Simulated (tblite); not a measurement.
# IPEA1-xTB run of SnSi2H4Cl2O3 ((Cl)2Sn(OSiH2)2O)

What is the energy change on altering one bond length of SnSi2H4Cl2O3 ((Cl)2Sn(OSiH2)2O) at IPEA1-xTB? The job is set up through an ASE script.

The results are computed with tblite 0.8.0.

6 further runs of the same task are left out: 6 set aside as unsound or not needed.

### 1 The structure to begin with

SnSi2H4Cl2O3: 12 atoms, total charge 0, spin state singlet. Geometry: a GFN2-xTB relaxation, a rough one for these elements and not checked as a minimum.

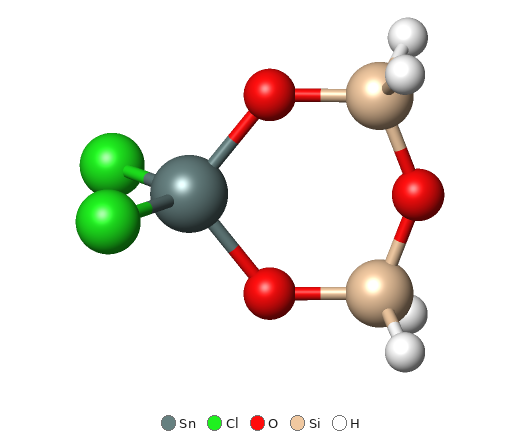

Viewed from a chosen angle; tin teal, chlorine green, oxygen red, silicon light orange, hydrogen white.

### 2 A single-point energy at IPEA1-xTB

job.py

```python
"""IPEA1-xTB single point with ASE"""
import json
import numpy as np
from ase.io.zmatrix import parse_zmatrix
from tblite.ase import TBLite
from ase.units import Debye

system = parse_zmatrix("""
Sn
Cl 1 2.240716
Cl 1 2.240823 2 116.51816
O 1 1.939578 2 109.05836 3 -123.94626
Si 4 1.637012 1 128.06046 2 -115.99902
O 5 1.618655 4 111.20622 1 0.40238
Si 6 1.618093 5 138.20694 4 -0.72084
O 7 1.637353 6 111.17696 5 0.57081
H 5 1.452036 6 106.99595 7 -115.92434
H 5 1.452683 9 119.75217 4 -119.5105
H 7 1.452863 6 106.97128 5 115.80998
H 7 1.451921 11 119.71183 8 119.41995
""")
start = system.get_positions()

system.calc = TBLite(method="IPEA1-xTB", charge=0, multiplicity=1, spin_polarization=1.0)
print(f"Energy: {system.get_potential_energy():.6f} eV")
print(f"Dipole: {np.linalg.norm(system.get_dipole_moment()) / Debye:.4f} D")
print("Charges:", np.round(system.get_charges(), 4))
json.dump(dict(energy=system.get_potential_energy(), forces=system.get_forces().tolist(), dipole=system.get_dipole_moment().tolist(), charges=system.get_charges().tolist(),
               symbols=system.get_chemical_symbols(), start=start.tolist(), final=system.positions.tolist()), open("results.json", "w"))
```

The run is started by

```bash
$ python job.py
```

The log of the run:

```text
------------------------------------------------------------
  cycle        total energy    energy error   density error
------------------------------------------------------------
      1     -31.42640991525  -3.1564010E+01   3.7049192E-01
      2     -31.71286433613  -2.8645442E-01   2.1394791E-01
      3     -31.70348805308   9.3762830E-03   1.4362439E-01
      4     -31.86047817927  -1.5699013E-01   1.2585805E-02
      5     -31.86244388771  -1.9657084E-03   3.4703832E-03
      6     -31.86243714633   6.7413773E-06   1.9182625E-03
      7     -31.86248239757  -4.5251242E-05   4.7113887E-04
      8     -31.86248296085  -5.6327141E-07   1.4681408E-04
      9     -31.86248334157  -3.8072342E-07   4.7464326E-05
     10     -31.86248335132  -9.7547996E-09   4.3943948E-05
     11     -31.86248337518  -2.3856337E-08   9.3131484E-06
------------------------------------------------------------

 total:                                   0.022 sec
Energy: -867.022335 eV
Dipole: 0.3494 D
Charges: [ 0.3388 -0.0026 -0.0027 -0.2665  0.2971 -0.2433  0.297  -0.2665 -0.0378
 -0.0378 -0.0379 -0.0378]
```

Wall time 0.69 s (1 thread of Arm Neoverse V1, shared host).

### 3 The distorted shape at the same level

job.py

```python
import json
import numpy as np
from ase.io.zmatrix import parse_zmatrix
from tblite.ase import TBLite
from ase.units import kJ, mol as mol_
from ase.units import Debye

mol = parse_zmatrix("""
Sn
Cl 1 2.017
Cl 1 2.240823 2 116.51816
O 1 1.939578 2 109.05838 3 -123.94627
Si 4 1.637012 1 128.06046 2 -115.99901
O 5 1.618655 4 111.20622 1 0.40238
Si 6 1.618093 5 138.20694 4 -0.72084
O 7 1.637353 6 111.17696 5 0.57081
H 5 1.452036 6 106.99595 7 -115.92434
H 5 1.452683 9 119.75217 4 -119.5105
H 7 1.452863 6 106.97128 5 115.80998
H 7 1.451921 11 119.71183 8 119.41995
""")
start = mol.get_positions()

mol.calc = TBLite(method="IPEA1-xTB", charge=0, spin_polarization=1.0)
print(f"Energy: {mol.get_potential_energy() / (kJ / mol_):.6f} kJ/mol")
print(f"Dipole: {np.linalg.norm(mol.get_dipole_moment()) / Debye:.4f} D")
for a, q in zip(mol, mol.get_charges()):
    print(f"{a.symbol}{a.index + 1} {q:+.4f}")
json.dump(dict(energy=mol.get_potential_energy(), forces=mol.get_forces().tolist(), dipole=mol.get_dipole_moment().tolist(), charges=mol.get_charges().tolist(),
               symbols=mol.get_chemical_symbols(), start=start.tolist(), final=mol.positions.tolist()), open("results.json", "w"))
```

The run is started by

```bash
$ python job.py
```

The log of the run:

```text
------------------------------------------------------------
  cycle        total energy    energy error   density error
------------------------------------------------------------
      1     -31.39198263576  -3.1564445E+01   3.7321462E-01
      2     -31.69365851919  -3.0167588E-01   2.1544403E-01
      3     -31.68233585491   1.1322664E-02   1.4294976E-01
      4     -31.83548591322  -1.5315006E-01   1.2563472E-02
      5     -31.83739821406  -1.9123008E-03   3.1282552E-03
      6     -31.83740502870  -6.8146372E-06   1.1679004E-03
      7     -31.83741824047  -1.3211771E-05   4.0531556E-04
      8     -31.83741870608  -4.6560702E-07   1.0715246E-04
      9     -31.83741885104  -1.4495709E-07   4.4834352E-05
     10     -31.83741886799  -1.6951248E-08   1.7701556E-05
------------------------------------------------------------

 total:                                   0.022 sec
Energy: -83589.131737 kJ/mol
Dipole: 1.1840 D
Sn1 +0.3383
Cl2 +0.0614
Cl3 -0.0269
O4 -0.2772
Si5 +0.2926
O6 -0.2439
Si7 +0.2926
O8 -0.2773
H9 -0.0403
H10 -0.0395
H11 -0.0404
H12 -0.0395
```

It took 0.7 s on 1 thread of Arm Neoverse V1, shared host.

### 4 What came out

Level: IPEA1-xTB.

| quantity | value |
| --- | --- |
| first shape: total energy | -31.86248 Eh |
| first shape: dipole moment | 0.35 D |
| first shape: largest force on an atom | 1.261 eV/Å |
| distorted shape: total energy | -31.83742 Eh |
| distorted shape: dipole moment | 1.18 D |
| distorted shape: largest force on an atom | 7.537 eV/Å |
| energy change with the Sn1–Cl2 bond shortened from 2.241 to 2.017 Å | 0.682 eV |

What this shows: With the Sn1–Cl2 bond shortened from 2.241 to 2.017 Å the energy rises by 0.68 eV (65.8 kJ/mol). The first shape isn't relaxed at this level, so the change isn't measured from a minimum. The largest force (first shape) is 1.26 eV/Å: the shape isn't a stationary point for this species at this level. Mulliken charges (first shape) run from -0.27 on O8 to +0.34 on Sn1. Mulliken charges (distorted shape) run from -0.28 on O8 to +0.34 on Sn1.
